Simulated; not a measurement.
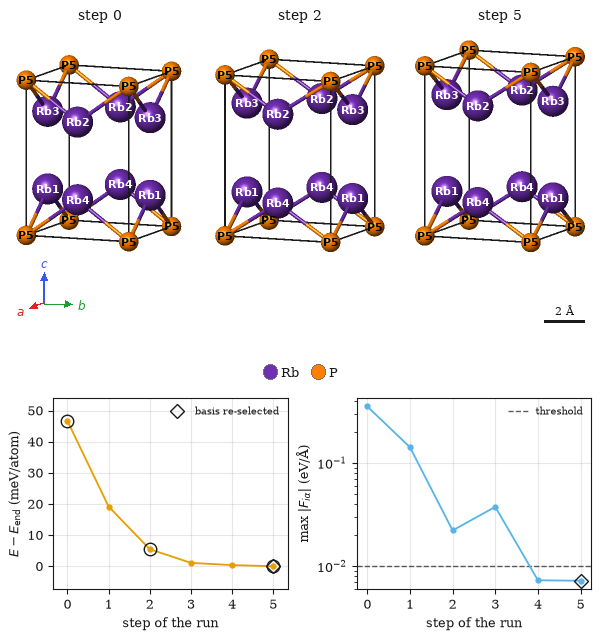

Frames of a relaxation of solid Rb4P (a generated structure, set up in P4/mmm), marked on the history of the run. The picture is a ball-and-stick view of the cell of the calculation, seen slightly off an axis.

Level of theory: DFT PBE, scalar-relativistic, plane waves, PAW.

Input file:
```yaml
crystal:
  lattice:
    - [5.66322029, 0.0, 0.0]
    - [0.0, 5.66322029, 0.0]
    - [0.0, 0.0, 8.00900293]
  atoms:
    - { symbol: Rb, position: [0.5, 0.0, 0.25] }
    - { symbol: Rb, position: [0.0, 0.5, 0.75] }
    - { symbol: Rb, position: [0.5, 0.0, 0.75] }
    - { symbol: Rb, position: [0.0, 0.5, 0.25] }
    - { symbol: P, position: [0.0, 0.0, 0.0] }
basis:
  ecutwfc: 420
kpoints:
  mp_grid: { grid: [8, 8, 6] }
hamiltonian:
  xc: pbe
scf:
  occupations: { method: gaussian, width: 0.1 }
output:
  forces: true
  stress: true
  eigenvalues: true
  write_density: true
  write_potential: true
  elf: true
  volumetric_format: npy
relax:
  adjacent_minimum: "off"
  f_tol: 0.01
  max_steps: 80
  cell: { stress_tol: 0.05 }
```

Launched with:
```bash
dft run input.yaml --threads 1 --pin off --max-ram 2048MiB --backend cpu --events-out ev --progress --plain --runs-dir out
```

### Describe the path.

The energy falls by 46.7 meV per atom in 4 accepted moves (5 points after the start). Largest force component: 0.35 eV/Å at the start, 0.0072 eV/Å at the end. Pressure: 0.61 GPa at the start and 0.03 GPa at the end. The SCF was repeated once at an unchanged geometry on a basis and grid sized afresh for the cell, which shifted the energy by 0.4 meV per atom at most. The largest moves relative to the cell, 0.30 Å, are those of Rb1, Rb2, Rb3 and Rb4. Rb1 goes along −c. P stays in place. Cell: a = b 5.663 → 5.866 Å (+3.6 %), c 8.009 → 8.773 Å (+9.5 %). Volume +17.5 %. Some distances before and after: Rb1–P5 3.468 → 3.490 Å. Bond angles that change, for instance: P5–Rb1–P5 109.5° → 114.3°. The space group stays P4/mmm (No. 123). The run took 2.2 min on 1 thread of Intel(R) Xeon(R) Platinum 8488C (Sapphire Rapids) (shared host), peak memory 0.71 GiB. Energy changes below include the shifts from bases selected anew. From step 0 to 2: Rb atoms move most (0.22 Å), volume +10.3 %, energy −41.2 meV per atom. From step 2 to 5: Rb atoms move most (0.07 Å), volume +6.5 %, energy −5.5 meV per atom.
